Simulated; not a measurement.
## Abstraction of Cl: GaHCl2 + Ga(CH3)Cl → GaHCl + Ga(CH3)Cl2

Species: GaHCl2 `[Cl][GaH][Cl]`, singlet; Ga(CH3)Cl, doublet; GaHCl `[Cl][GaH]`, doublet; Ga(CH3)Cl2, singlet. A radical takes Cl: the energy is the difference in strength between two Ga–Cl bonds in different surroundings.

Shapes, held fixed at every level: PBE0-D4/def2-TZVP. Programs: an electronic-structure code. Electronic energies: no zero-point or thermal term.

| level | kind | ΔE (kJ/mol) | less CCSD(T)/def2-TZVPP | core time (sum over the molecules) |
| --- | --- | --- | --- | --- |
| HF/def2-TZVPP | Hartree–Fock | -3.2 | -0.7 | – |
| SPW92/def2-TZVPP | LDA | -2.4 | +0.1 | 12 s |
| r2SCAN0-D4/def2-TZVPP | global hybrid | -3.4 | -0.9 | 60 s |
| wB97M-V/def2-TZVPP | range-separated hybrid | -2.7 | -0.2 | 1.9 min |
| CCSD(T)/def2-SVP | coupled cluster or CI | -4.5 | -2.0 | 34 s |
| CCSD/def2-TZVPP | coupled cluster or CI | -2.5 | 0.0 | – |
| CCSD(T)/def2-TZVPP | coupled cluster or CI | -2.5 | 0.0 | 9.1 min |

The highest level, CCSD(T)/def2-TZVPP, gives ΔE = -2.5 kJ/mol; the levels span -4.5 to -2.4. That is about zero within the method's error. The column of differences is taken from that level and isn't an error. No measured value is set beside it here. Open shells run unrestricted unless RO is named. Relativity is left out for Ga unless named. Correlated rows may include outer-core shells of Ga, which these sets cover unevenly. Core time is wall time times threads, on shared x86 and Arm servers, and rough.

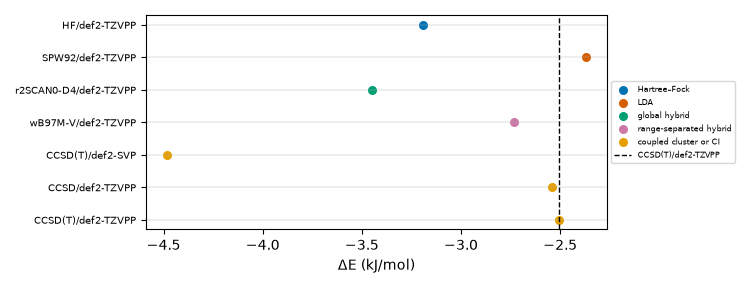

The values of the table, level by level.

Run times: 23 timed runs behind this (inputs of 3 to 7 atoms) needed 1.1 s to 1.8 min of wall time each (median 8 s), on 2 to 4 threads of Arm Neoverse V1 (where recorded). Among them: CCSD(T)/def2-SVP single point (4 runs, 3 to 7 atoms), 1.9 to 6.5 s each on 2 to 4 threads; PBE0-D4/def2-TZVP vibrational analysis (3 runs, 3 to 6 atoms), 29 to 78 s each on 2 threads. The times give a sense of scale, and aren't a controlled comparison. Some hosts were shared, and the program was a development build.
